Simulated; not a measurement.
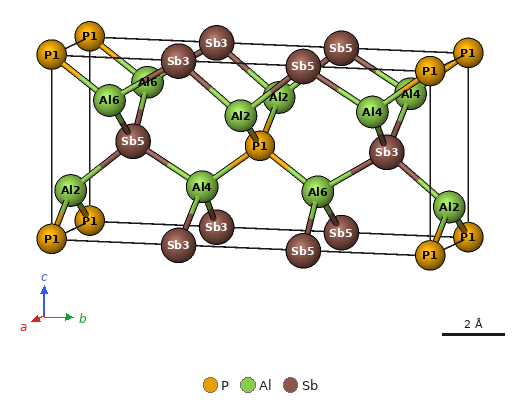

The structure (ball-and-stick view of the cell 2 times as large as that of the calculation, set on its symmetry axes, seen slightly off an axis; atoms are numbered from 1 in the order of the input). An atom can appear more than once, as a periodic image. Near neighbours in the periodic cell (some may lie outside the picture): P has 4 Al at 2.44 to 2.51 Å; Al has 2 P at 2.51 Å and 2 Sb at 2.73 Å; Sb has 4 Al at 2.71 to 2.75 Å; Al has 1 P at 2.44 Å and 3 Sb at 2.71 to 2.75 Å.

Run report: Al$_{3}$Sb$_{2}$P, single-point calculation

Al$_{3}$Sb$_{2}$P (Imm2, 6 atoms in the cell), computed with DFT, PBE, plane waves, PAW, no spin polarisation.

The structure was built on a prototype by a generator; it need not be a known phase. The geometry comes from this level: PBE. It belongs to a series of runs on one base structure; here: volume +6%. Figures and captions count atoms from 1; the log counts them from 0 in places.

### Input file
```yaml
crystal:
  lattice:
    - [-2.153945995, 6.4648044055, 3.0447852194]
    - [2.153945995, -6.4648044055, 3.0447852194]
    - [2.153945995, 6.4648044055, -3.0447852194]
  atoms:
    - { symbol: P, position: [0.0031595023, 0.0031595023, 0.0] }
    - { symbol: Al, position: [0.2162637768, 0.7162637768, 0.5] }
    - { symbol: Sb, position: [0.3330323336, -0.0021872726, 0.3352196062] }
    - { symbol: Al, position: [0.6147664908, 0.7674756331, 0.8472908578] }
    - { symbol: Sb, position: [0.6625931212, -0.0021872726, 0.6647803938] }
    - { symbol: Al, position: [0.9201847753, 0.7674756331, 0.1527091422] }
kpoints:
  mp_grid: { grid: [6, 6, 6] }
hamiltonian:
  xc: pbe
scf:
  occupations: { method: fixed }
  n_extra_bands: 5
output:
  forces: true
  stress: true
  eigenvalues: true
```

Launched with:
```bash
dft run input.yaml --threads 2 --pin off --max-ram 3686MiB --backend cpu --events-out ev --progress --plain --runs-dir out
```

### Log
```
basis.fft_grid_basis auto: the FFT boxes are laid along the combinations [[1, 1, 0], [0, 1, 1], [0, 0, 1]] of the cell's own vectors, 6.090, 4.308 and 7.464 Å long. The dense box has 45×30×50 points. Along the cell's own vectors, as sized, it would have 50×50×50, 1.85 times as many. Of the 4 symmetry operations that the crystal satisfies within crystal.symmetry.tolerance (time reversal apart; of a slab, those that keep its plane) the dense box along the cell's own vectors carries 4, and the one as laid loses 3 of those. basis.fft_grid_basis: typed keeps the cell's own vectors: state it where this run's energies or levels are differenced outside the engine with another run's, or held beside a run that keeps those vectors.
scf.n_extra_bands = 5 over 22 filled bands (N_el = 44.0): the run solves 27 bands
Engine: dft, aarch64-unknown-linux-gnu
Pseudopotentials: kind: paw
Pseudopotential: P, paw, valence charge 5, recommended cutoff 420 eV (normal), P.paw
Pseudopotential: Al, paw, valence charge 3, recommended cutoff 420 eV (normal), Al.paw
Pseudopotential: Sb, paw, valence charge 15, recommended cutoff 420 eV (normal), Sb.paw
Functional definition: PBE
  parameter kappa = 0.804
  parameter beta = 0.06672455060314922
  exchange = pbe_x(kappa = kappa, mu = beta*pi^2/3)
  correlation = pbe_c(beta = beta)
Crystal: 6 atoms, lattice volume = 169.593 Å³
Basis set: ecut = 420 eV, 3313 PW (Γ), FFT grids on a1+a2, a2+a3, a3, exchange–correlation on 90×60×100 points (8 copies of the dense FFT grid, shifted against one another)
Bands: 27, of which v1, the nominal top of the filled ones, is band 22 counted from 1 (21 counted from 0)
Symmetry: 4 space group operations
Space group: Imm2 (ITA 44), of the structure as read, at distance tolerance 5.5e-5 Å
k-points: 46 of 216 (time reversal used)
Non-local potential: P, projectors of the file, l = 0: 2, l = 1: 2, l = 2: 2
Non-local potential: Al, projectors of the file, l = 0: 2, l = 1: 2, l = 2: 1
Non-local potential: Sb, projectors of the file, l = 0: 2, l = 1: 2, l = 2: 2, l = 3: 2
PAW form: soft (Blöchl's): semilocal exchange-correlation on the pseudo side does not see the compensation charge
PAW one-centre angular grid: P, 110 points (default); XC on 64 Gauss nodes
PAW one-centre angular grid: Al, 110 points (default); XC on 64 Gauss nodes
PAW one-centre angular grid: Sb, 590 points (default); XC on 64 Gauss nodes
Initial density: superposition of atomic densities (neutral atoms: chi_scale 0, normalization atom), corrected by the library's trained network
Initial wavefunctions: pseudopotential atomic-orbital guess
Functional: x = pbe(κ = 0.804, μ = 0.2195149727645171), c = pbe(β = 0.06672455060314922)
SCF iter   1: F=—  HF=-15338.786870 eV  |F-HF|=—  |Δ(HF+E_count)|=         —  Δρ=1.81e-3  dr2=1.11e-2  ethr=1.77e-3  ⟨swp⟩=5.6  Hψ=5224  notcnv=0  defer=122
preconditioner: auto → Resta (q_TF=auto, 2.179 Å⁻¹)  ε∞=4.9  [insulator: Δε(μ)=0.787 eV  Ē_g=7.087 eV  n_scr=34 (ndim 8)  ℏωp=14.0 eV  f_vac=0.004  ε∞_Penn≈4.9]
SCF iter   2: F=—  HF=-15338.782722 eV  |F-HF|=—  |Δ(HF+E_count)|=   4.15e-3  Δρ=1.00e-3  dr2=3.20e-3  ethr=2.53e-5  ⟨swp⟩=3.1  Hψ=2253  notcnv=0  defer=138
SCF iter   3: F=—  HF=-15338.782467 eV  |F-HF|=—  |Δ(HF+E_count)|=   2.55e-4  Δρ=2.84e-4  dr2=2.83e-4  ethr=7.28e-6  ⟨swp⟩=2.1  Hψ=1801  notcnv=0  defer=138
SCF iter   4: F=—  HF=-15338.782478 eV  |F-HF|=—  |Δ(HF+E_count)|=   1.11e-5  Δρ=1.02e-4  dr2=3.77e-5  ethr=6.43e-7  ⟨swp⟩=2.8  Hψ=2387  notcnv=0  defer=138
SCF iter   5: F=—  HF=-15338.782493 eV  |F-HF|=—  |Δ(HF+E_count)|=   1.52e-5  Δρ=3.18e-5  dr2=2.92e-6  ethr=8.58e-8  ⟨swp⟩=2.0  Hψ=1723  notcnv=0  defer=128
SCF iter   6: F=—  HF=-15338.782499 eV  |F-HF|=—  |Δ(HF+E_count)|=   5.46e-6  Δρ=7.07e-6  dr2=1.20e-7  ethr=6.63e-9  ⟨swp⟩=2.0  Hψ=1745  notcnv=0  defer=133
SCF iter   7: F=-15338.782499 eV  HF=-15338.782499 eV  |F-HF|=3.68e-9  |Δ(HF+E_count)|=   1.63e-7  Δρ=1.64e-6  dr2=6.93e-9  ethr=2.27e-10  ⟨swp⟩=15.5  Hψ=8078  notcnv=0
SCF 1 converged in 7 iterations: F = -15338.782499 eV  dr2 = 6.93e-9
  greatest PAW one-centre occupation: 0.995 electrons in one spin orbital (limit 2), on the Sb atom at site 4 (counted from 0), in its partial waves of l = 2
SCF converged after 7 iterations
Free energy (F): -15338.782499 eV
Harris-Foulkes:  -15338.782499 eV  (|F-HF|=3.68e-9)
Internal energy: -15338.782499 eV  (E = F + TS)
E sigma→0 (E₀):  -15338.782499 eV
Fermi energy:    5.342110 eV
--- Per-component energies (eV) ---
  E_band       = -434.519312
  E_kinetic    = 545.959187
  E_local      = -4251.334755  (includes V_loc(G=0)·N_el)
  E_nonlocal   = 791.240385
  E_hartree    = 1913.972694
  E_xc         = -453.210698
  E_vxc        = -334.473967  (∫ρ·V_xc dr)
  E_paw        = -11125.411539  (= ΣΔE_a)
  E_vpaw       = -1013.852220  (= ΣTr[D̂ρ^β])
  E_aug_tail   = -0.000006  (compensation charges beyond the density's cutoff)
  E_ewald      = -2759.997766
  E_smearing   = -0.000000  (= −TS)
  E_closure    = -0.000000  (closes the sum)
  Σ components = -15338.782499   (vs F -15338.782499, Δ=0.00e0)
--- Forces (eV/Å), atoms counted from 1 ---
  atom   1  P     -0.00000000     0.00000000    -0.10258707
  atom   2  Al     0.00000000     0.00000000     0.06646580
  atom   3  Sb     0.00000000     0.01686852     0.04250091
  atom   4  Al    -0.00000000     0.01345587    -0.02443810
  atom   5  Sb     0.00000000    -0.01686852     0.04250091
  atom   6  Al    -0.00000000    -0.01345587    -0.02443810
  max |Σ_I F_I| component: 4.36e-6 eV/Å
--- Stress (GPa, compression-positive) ---
       -2.921111       0.000000      -0.000000
        0.000000      -3.029766       0.000000
       -0.000000       0.000000      -3.036074
  P = ⅓ Tr σ = -2.9957 GPa (-29.957 kbar)
--- Band table (eV; the first three rows and the last of 46) ---
  k-point 0: bands = ["-22.7747", "-22.7727", "-22.7695", "-22.7688", "-22.7682", "-22.7658", "-22.7572", "-22.7563", "-22.7519", "-22.7512", "-5.6190", "-4.0324", "-3.3078", "0.2144", "0.2295", "1.9883", "2.0000", "2.9398", "4.1534", "5.0155", "5.0414", "5.3421", "6.1285", "7.1493", "7.7173", "8.5412", "8.5793"]
  k-point 1: bands = ["-22.7747", "-22.7730", "-22.7694", "-22.7686", "-22.7676", "-22.7661", "-22.7564", "-22.7556", "-22.7521", "-22.7514", "-5.4679", "-3.9700", "-3.2386", "0.1444", "0.2796", "2.0928", "2.2092", "2.4857", "3.4235", "3.8671", "4.5467", "4.8583", "7.2633", "8.0363", "8.3560", "8.9142", "9.0578"]
  k-point 2: bands = ["-22.7747", "-22.7736", "-22.7690", "-22.7683", "-22.7672", "-22.7663", "-22.7546", "-22.7542", "-22.7524", "-22.7518", "-5.0926", "-3.8133", "-3.1930", "0.0491", "0.1836", "1.6993", "2.3103", "2.6924", "2.7743", "3.1208", "3.6128", "4.3784", "7.2356", "7.6456", "8.0166", "8.4127", "8.8649"]
  k-point 45: bands = ["-22.7755", "-22.7717", "-22.7710", "-22.7687", "-22.7668", "-22.7658", "-22.7573", "-22.7562", "-22.7525", "-22.7505", "-5.3554", "-4.4662", "-3.4607", "-0.0759", "1.7080", "2.0587", "2.7714", "3.2086", "3.4176", "3.7068", "4.5189", "5.3222", "6.3385", "6.7189", "7.8250", "8.2769", "8.7291"]
```

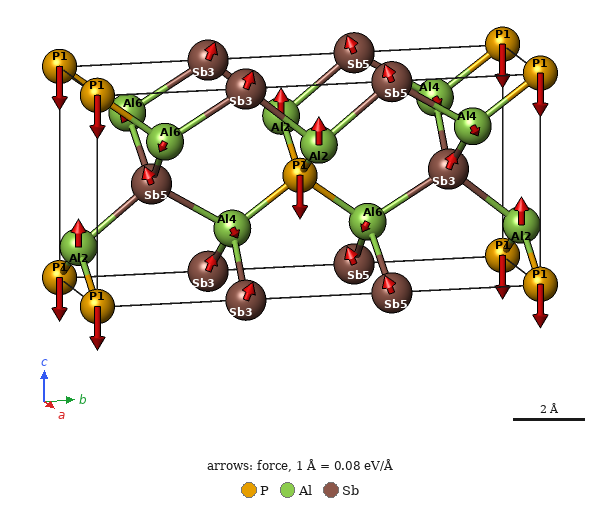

Forces on the atoms as red arrows (ball-and-stick view of the cell 2 times as large as that of the calculation, set on its symmetry axes, seen slightly off an axis; atoms are numbered from 1 in the order of the input). The largest act on P1 (0.10 eV/Å); Al2 (0.07 eV/Å); Sb3, Sb5 (0.05 eV/Å). The geometry is not a stationary point of this energy.

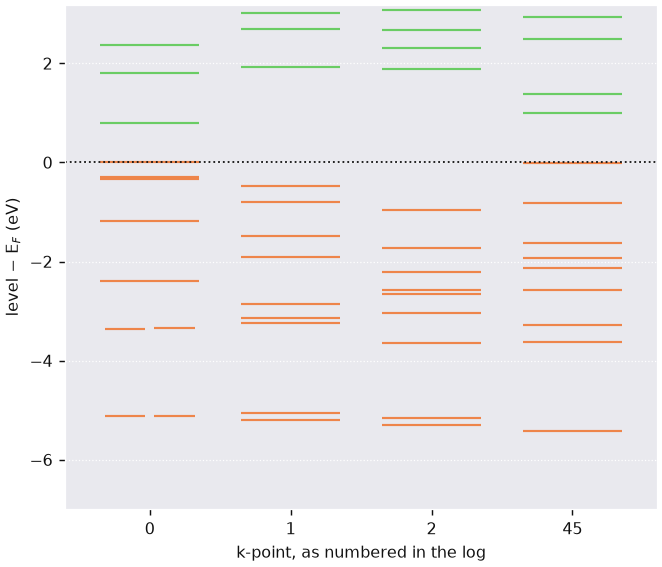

Kohn–Sham levels near the Fermi level (dotted) at the few k-points that the log prints; levels within 0.02 eV of each other stand side by side. Among these points the highest filled and lowest empty levels are 0.79 eV apart, which is the gap on the mesh.

### Key numbers

```csv
quantity,value
outcome,converged
space group (tolerance 0.01 Å),Imm2 (44)
electrons treated,44
free energy,−15338.7825 eV
Fermi energy,5.342 eV
gap on the k-point mesh,0.79 eV
pressure,−3.00 GPa
largest force (length of the vector),0.103 eV/Å
hardware,"2 threads of Arm Neoverse N1, 24 GiB of memory available, shared host"
wall time,16 s (CPU time 32 s)
peak memory,0.47 GiB
```
